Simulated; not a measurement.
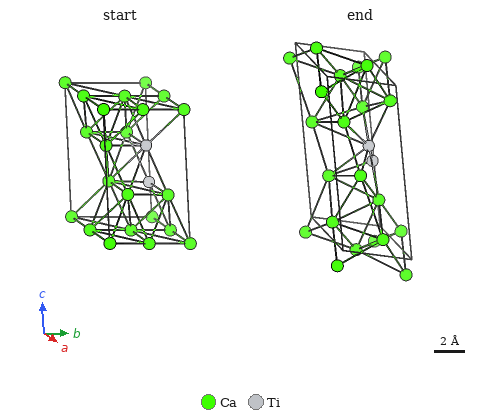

The structure of crystalline Ca₅Ti (a generated structure, set up in P1) (coarse preliminary run) before (left) and after (right) a relaxation, at one scale.

Style: ball-and-stick. Shown: the cell of the calculation, slightly off an axis.

Case: elements placed on the bcc lattice with unlike neighbours.

Level of theory: DFT PBE, scalar-relativistic, plane waves, PAW. Set-up: plane-wave cutoff 420 eV; k-point mesh 2 × 2 × 2; occupations gaussian; smearing width 0.1 eV; mesh shifted by (0.5, 0.5, 0.5); no spin polarisation; cell and atoms relaxed; force threshold 0.04 eV/Å; at most 50 steps.

**What changed between the two?**

The run was cut off at its time limit before the relaxation converged, so the last structure is only a point on the way. After 27 accepted moves (32 points after the start) the energy has fallen by 2.180 eV per cell of the calculation. The largest force component goes from 0.36 to 0.047 eV/Å. Pressure: −1.27 GPa at the start and 0.14 GPa at the end. The line search rejected the trial steps at points 8, 12, 25, 27 of the run. At 1 point the geometry stayed and the basis and grid were re-selected for the new cell (energy shift of 0.104 eV per cell of the calculation at most each time). The largest move relative to the cell is that of a Ti atom, 1.41 Å along [2 −1 3]. By element the largest moves are Ti 1.41 Å, Ca 1.16 Å. Cell: a 7.341 → 6.655 Å (−9.3 %), b 7.341 → 6.562 Å (−10.6 %), c 9.237 → 12.016 Å (+30.1 %), α 97.6° → 104.4°, β 97.6° → 104.7°, γ 109.5° → 110.3°. Volume −3.2 %. Some distances before and after: Ca–Ca 4.222 → 6.544 Å, Ca–Ca 6.065 → 3.753 Å, Ca–Ca 6.032 → 3.753 Å, Ca–Ca 4.270 → 6.544 Å. New bonds form, among them: Ti–Ti (4.28 → 2.09 Å). Bond angles that change, for instance: Ca–Ti–Ca 179.8° → 127.7°, Ca–Ti–Ca 177.8° → 127.7°, Ca–Ti–Ca 110.3° → 60.9°. The space group (tolerance 0.01 Å) goes from P1 (No. 1) to P-1 (No. 2). Cost: 80 s on 4 threads of Intel(R) Xeon(R) 6975P-C (Granite Rapids) (shared host), peak memory 1 GiB.

Limits of the set-up: the k-point mesh is coarse for a cell with partly filled bands.
